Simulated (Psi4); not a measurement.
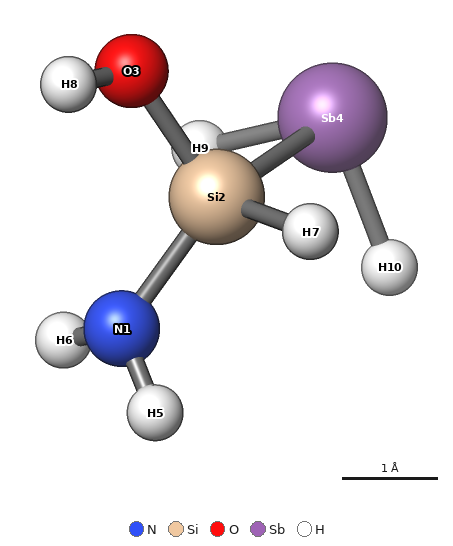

*The structure as given in the input (ball-and-stick view, seen at a tilt; atoms are numbered from 1 in the order of the input). Sticks mark near contacts.*

Bond lengths as drawn: H–N 1.01 Å, H–O 0.96 Å, H–Sb 1.71 Å, H–Si 1.49 Å, N–Si 1.71 Å, O–Si 1.65 Å and Sb–Si 2.58 Å.

Single-point calculation, with input and output: SiSbNH6O

SiSbNH6O, SMILES N[SiH](O)[SbH2], computed with PBE0/def2-TZVP, RKS, core potentials def2 (Psi4 1.11).

The geometry comes from this level: PBE0-D4/def2-TZVP.

**The program's output**
```
:19:59:25,58 INFO     [psi4.driver.driver:534] Return energy(): -663.2126522271711

    h
    h
    h

    -----------------------------------------------------------------------

    Memory:     1.5 GiB
    Threads:    1
                ecpint, einsums, f̶o̶r̶t̶e̶, gauxc, gcp, g̶d̶m̶a̶, geometric, g̶p̶u̶_̶d̶f̶c̶c̶,
                i̶n̶t̶e̶g̶r̶a̶t̶o̶r̶x̶x̶, i̶p̶i̶, libefp, m̶d̶i̶, m̶p̶2̶d̶, m̶r̶c̶c̶, ooo,
                o̶p̶e̶n̶f̶e̶r̶m̶i̶o̶n̶p̶s̶i̶4̶, pcmsolver, p̶s̶i̶4̶f̶o̶c̶k̶c̶i̶, p̶s̶i̶x̶a̶s̶,
                p̶y̶e̶i̶n̶s̶u̶m̶s̶, r̶e̶s̶p̶, s̶i̶m̶i̶n̶t̶, s̶n̶s̶m̶p̶2̶,
                v̶2̶r̶d̶m̶_̶c̶a̶s̶s̶c̶f̶

   => Loading Basis Set <=

    Name: DEF2-TZVP
    Role: ORBITAL
    Keyword: BASIS

    !!!  WARNING: ECP capability is in beta. Please check occupations closely.  !!!

         ---------------------------------------------------------
                                   SCF
                              RKS Reference
                        1 Threads,   1525 MiB Core
         ---------------------------------------------------------

  ==> Geometry <==

    Molecular point group: c1
    Full point group: C1

    Geometry (in Angstrom), charge = 0, multiplicity = 1:

       Center              X                  Y                   Z               Mass
    ------------   -----------------  -----------------  -----------------  -----------------
         N           -2.230671707738    -0.906488145466    -1.460110766132    14.003074004430
         SI          -0.691971707738    -1.229288145466    -0.775510766132    27.976926534650
         O           -0.828771707738    -2.283288145466     0.485989233868    15.994914619570
         SB           0.586828292262     0.716311854534     0.326589233868   120.903812000000
         H           -2.305671707738    -0.803888145466    -2.459610766132     1.007825032230
         H           -2.894971707738    -0.317288145466    -0.983610766132     1.007825032230
         H            0.097428292262    -1.793588145466    -1.907310766132     1.007825032230
         H           -1.419971707738    -3.026288145466     0.341389233868     1.007825032230
         H           -0.875071707738     1.291111854534     1.004289233868     1.007825032230
         H            0.355228292262     1.674711854534    -1.072210766132     1.007825032230

  Running in c1 symmetry.

  Rotational constants: A =      0.20285  B =      0.04467  C =      0.03911 [cm^-1]
  Rotational constants: A =   6081.28205  B =   1339.20752  C =   1172.43355 [MHz]
  Nuclear repulsion =  266.480582976384653

  Charge       = 0
  Multiplicity = 1
  Electrons    = 58
  Nalpha       = 29
  Nbeta        = 29

  ==> Algorithm <==

  SCF Algorithm Type is DF.
  DIIS enabled.
  MOM disabled.
  Fractional occupation disabled.
  Guess Type is SAD.
  Energy threshold   = 1.00e-06
  Density threshold  = 1.00e-06
  Integral threshold = 1.00e-12

  ==> Primary Basis <==

  Basis Set: DEF2-TZVP
    Blend: DEF2-TZVP
    Number of shells: 75
    Number of basis functions: 185
    Number of Cartesian functions: 209
    Spherical Harmonics?: true
    Max angular momentum: 3

  Core potential: DEF2-TZVP
    Number of shells: 4
    Number of ECP primitives: 18
    Number of ECP core electrons: 28
    Max angular momentum: 3

  ==> DFT Potential <==

   => LibXC <=

    Version 7.1.2

   => Composite Functional: PBE0 <=

    PBE0 Hyb-GGA Exchange-Correlation Functional

    Deriv               =              1
    GGA                 =           TRUE
    Meta                =          FALSE

    Exchange Hybrid     =           TRUE
    MP2 Hybrid          =          FALSE

   => Exchange Functionals <=

    0.7500   Perdew, Burke & Ernzerhof

   => Exact (HF) Exchange <=

    0.2500               HF

   => Correlation Functionals <=

    1.0000   Perdew, Burke & Ernzerhof

   => LibXC Density Thresholds  <==

    XC_HYB_GGA_XC_PBEH:  1.00E-15

   => Molecular Quadrature <=

    Radial Scheme          =       TREUTLER
    Pruning Scheme         =           NONE
    Nuclear Scheme         =       TREUTLER

    Blocking Scheme        =         OCTREE
    BS radius alpha        =              1
    Pruning alpha          =              1
    Radial Points          =             75
    Spherical Points       =            302
    Total Points           =         215691
    Total Blocks           =           1662
    Max Points             =            256
    Max Functions          =            177
    Weights Tolerance      =       1.00E-15

   => Loading Basis Set <=

    Name: (DEF2-TZVP AUX)
    Role: JKFIT
    Keyword: DF_BASIS_SCF

  ==> Integral Setup <==

  DFHelper Memory: AOs need 0.160 GiB; user supplied 0.321 GiB.
  SCF_SUBTYPE=INCORE selected. In-core MEM_DF algorithm will be used.
  Using in-core AOs.

  ==> MemDFJK: Density-Fitted J/K Matrices <==

    J tasked:                   Yes
    K tasked:                   Yes
    wK tasked:                   No
    Memory [MiB]:               328
    Algorithm:                 Core
    Schwarz Cutoff:           1E-12
    Mask sparsity (%):       3.9445
    Fitting Condition:        1E-10

   => Auxiliary Basis Set <=

  Basis Set: (DEF2-TZVP AUX)
    Blend: DEF2-UNIVERSAL-JKFIT
    Number of shells: 170
    Number of basis functions: 608
    Number of Cartesian functions: 770
    Spherical Harmonics?: true
    Max angular momentum: 5

  Cached 100.0% of DFT collocation blocks in 0.797 [GiB].

  Minimum eigenvalue in the overlap matrix is 1.2853236481E-03.
  Reciprocal condition number of the overlap matrix is 1.9959591452E-04.
    Using symmetric orthogonalization.

  ==> Pre-Iterations <==

  SCF Guess: Superposition of Atomic Densities via on-the-fly atomic UHF (no occupation information).

   -------------------------
    Irrep   Nso     Nmo
   -------------------------
     A        185     185
   -------------------------
    Total     185     185
   -------------------------

  ==> Iterations <==

                           Total Energy        Delta E     RMS |[F,P]|

   @DF-RKS iter SAD:  -661.33204711227404   -6.61332e+02   0.00000e+00
   @DF-RKS iter   1:  -662.61012445500819   -1.27808e+00   6.58794e-03 ADIIS/DIIS
   @DF-RKS iter   2:  -662.31267877103062    2.97446e-01   8.13366e-03 ADIIS/DIIS
   @DF-RKS iter   3:  -663.19426982859125   -8.81591e-01   1.13244e-03 SOKS, nmicro=5
   @DF-RKS iter   4:  -663.21262400685919   -1.83542e-02   2.82201e-05 SOKS, nmicro=5
   @DF-RKS iter   5:  -663.21265221081751   -2.82040e-05   9.79667e-07 SOKS, nmicro=5
   @DF-RKS iter   6:  -663.21265222717113   -1.63536e-08   2.72990e-08 SOKS, nmicro=conv
  Energy and wave function converged.

  ==> Post-Iterations <==

   Electrons on quadrature grid:
      Ntotal   =   57.9998904578 ; deviation = -1.095e-04

    Orbital Energies [Eh]
    ---------------------

    Doubly Occupied:

       1A    -66.267126     2A    -19.205800     3A    -14.368293
       4A     -5.743787     5A     -5.343051     6A     -3.963309
       7A     -3.961863     8A     -3.958114     9A     -3.677445
      10A     -3.676976    11A     -3.676635    12A     -1.302113
      13A     -1.300697    14A     -1.297740    15A     -1.296674
      16A     -1.294690    17A     -1.031720    18A     -0.879211
      19A     -0.599934    20A     -0.550397    21A     -0.516888
      22A     -0.494908    23A     -0.406223    24A     -0.385253
      25A     -0.343413    26A     -0.342316    27A     -0.307849
      28A     -0.295369    29A     -0.243341

    Virtual:

      30A     -0.003070    31A      0.003351    32A      0.027521
      33A      0.031743    34A      0.041222    35A      0.082763
      36A      0.088757    37A      0.096655    38A      0.125557
      39A      0.130384    40A      0.138320    41A      0.153643
      42A      0.176103    43A      0.191757    44A      0.207410
      45A      0.239667    46A      0.253847    47A      0.268709
      48A      0.280786    49A      0.309687    50A      0.325620
      51A      0.340816    52A      0.358136    53A      0.365910
      54A      0.391799    55A      0.415042    56A      0.439207
      57A      0.445131    58A      0.456190    59A      0.461033
      60A      0.492298    61A      0.503297    62A      0.512117
      63A      0.521306    64A      0.550704    65A      0.580657
      66A      0.584223    67A      0.601282    68A      0.635250
      69A      0.674362    70A      0.750178    71A      0.759286
      72A      0.779400    73A      0.784453    74A      0.823329
      75A      0.827819    76A      0.847732    77A      0.869216
      78A      0.940828    79A      0.967940    80A      0.986229
      81A      0.997027    82A      1.019794    83A      1.040672
      84A      1.060663    85A      1.078227    86A      1.095820
      87A      1.161195    88A      1.179074    89A      1.212631
      90A      1.235916    91A      1.245512    92A      1.262151
      93A      1.286887    94A      1.295567    95A      1.305324
      96A      1.316998    97A      1.336672    98A      1.380114
      99A      1.401773   100A      1.430367   101A      1.500910
     102A      1.522298   103A      1.559840   104A      1.581008
     105A      1.610719   106A      1.637498   107A      1.697663
     108A      1.705196   109A      1.723376   110A      1.767173
     111A      1.788949   112A      1.804681   113A      1.880917
     114A      1.903092   115A      1.935723   116A      1.971469
     117A      1.987633   118A      2.005259   119A      2.021800
     120A      2.084780   121A      2.139720   122A      2.194338
     123A      2.230707   124A      2.275324   125A      2.291795
     126A      2.330498   127A      2.391918   128A      2.412480
     129A      2.439674   130A      2.446862   131A      2.469484
     132A      2.478277   133A      2.523105   134A      2.528162
     135A      2.564545   136A      2.590402   137A      2.621759
     138A      2.646413   139A      2.725535   140A      2.753063
     141A      2.786345   142A      2.819320   143A      2.828052
     144A      2.895979   145A      2.959399   146A      3.154053
     147A      3.286994   148A      3.422884   149A      3.743805
     150A      3.841228   151A      4.125782   152A      4.144573
     153A      4.295986   154A      4.337212   155A      4.444249
     156A      4.720821   157A      4.763284   158A      4.853226
     159A      5.019822   160A      5.058071   161A      5.164125
     162A      5.175457   163A      5.217892   164A      5.245513
     165A      5.328227   166A      5.441041   167A      5.477044
     168A      5.701903   169A      6.212344   170A      6.334693
     171A      6.418365   172A      6.517206   173A      6.588129
     174A      6.607428   175A      6.674953   176A      6.984299
     177A      7.046295   178A     11.352077   179A     31.790221
     180A     39.246410   181A     39.256230   182A     39.297461
     183A     40.195267   184A     43.580902   185A    112.995845

    Final Occupation by Irrep:
              A
    DOCC [    29 ]
    NA   [    29 ]
    NB   [    29 ]

  @DF-RKS Final Energy:  -663.21265222717113

   => Energetics <=

    Nuclear Repulsion Energy =            266.4805829763846532
    One-Electron Energy =               -1534.9038580269209433
    Two-Electron Energy =                 649.1497002383534891
    DFT Exchange-Correlation Energy =     -43.9390774149884891
    Empirical Dispersion Energy =           0.0000000000000000
    VV10 Nonlocal Energy =                  0.0000000000000000
    Total Energy =                       -663.2126522271711337

Computation Completed

Properties will be evaluated at   0.000000,   0.000000,   0.000000 [a0]

Properties computed using the SCF density matrix

 Multipole Moments:

 ------------------------------------------------------------------------------------
     Multipole            Electronic (a.u.)      Nuclear  (a.u.)        Total (a.u.)
 ------------------------------------------------------------------------------------

 L = 1.  Multiply by 2.5417464519 to convert [e a0] to [Debye]
 Dipole X            :         47.4502789          -48.1473097           -0.6970308
 Dipole Y            :         53.3644641          -53.5204689           -0.1560048
 Dipole Z            :         27.3426754          -27.8839000           -0.5412246
 Magnitude           :                                                    0.8961661

 ------------------------------------------------------------------------------------

	total time  =         25 seconds =       0.42 minutes
```

**Standard output**
```
total energy -663.21265223 hartree = -18046.93548 eV
```

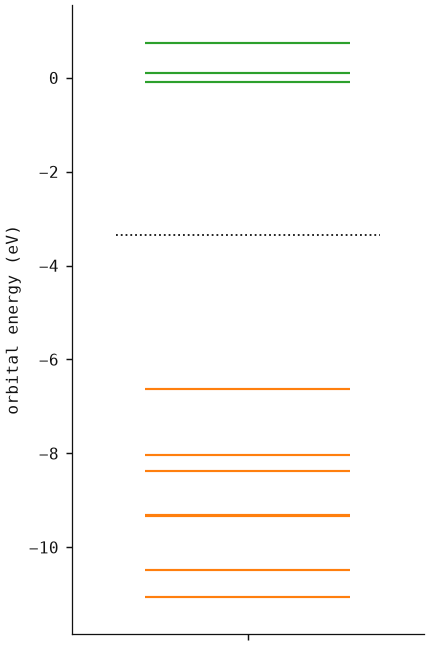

*Orbital energies near the frontier; the dotted line parts filled from empty levels, and levels within 0.02 eV of each other stand side by side.*

Highest filled −6.62 eV, lowest empty −0.08 eV, 6.54 eV apart.

This output came from the following input.

**Input (h6nosbsi.py)**
```python
import psi4

psi4.set_memory(1600000000)
psi4.set_num_threads(1)
psi4.set_output_file('run.log', False)

m = psi4.geometry("""
0 1
N     -1.201600    -0.243800    -0.809800
Si     0.337100    -0.566600    -0.125200
O      0.200300    -1.620600     1.136300
Sb     1.615900     1.379000     0.976900
H     -1.276600    -0.141200    -1.809300
H     -1.865900     0.345400    -0.333300
H      1.126500    -1.130900    -1.257000
H     -0.390900    -2.363600     0.991700
H      0.154000     1.953800     1.654600
H      1.384300     2.337400    -0.421900
symmetry c1
""")

psi4.set_options({
    'basis': 'def2-TZVP',
    'scf_type': 'df',
    'soscf': True,
})

result, w = psi4.energy('pbe0', molecule=m, return_wfn=True)
print(f'total energy {result:.8f} hartree = {result * 27.211386:.5f} eV')
```

Launched with:
```bash
python h6nosbsi.py
```

**Results in brief**

- outcome: converged
- total energy: −663.212652 hartree
- basis functions: 185
- HOMO: −6.62 eV
- LUMO: −0.08 eV
- dipole moment: 2.28 D
- hardware: 1 thread of Intel Xeon (Granite Rapids), 16 GiB of memory available, shared host
- wall time: 26 s
- peak memory: 1.2 GiB
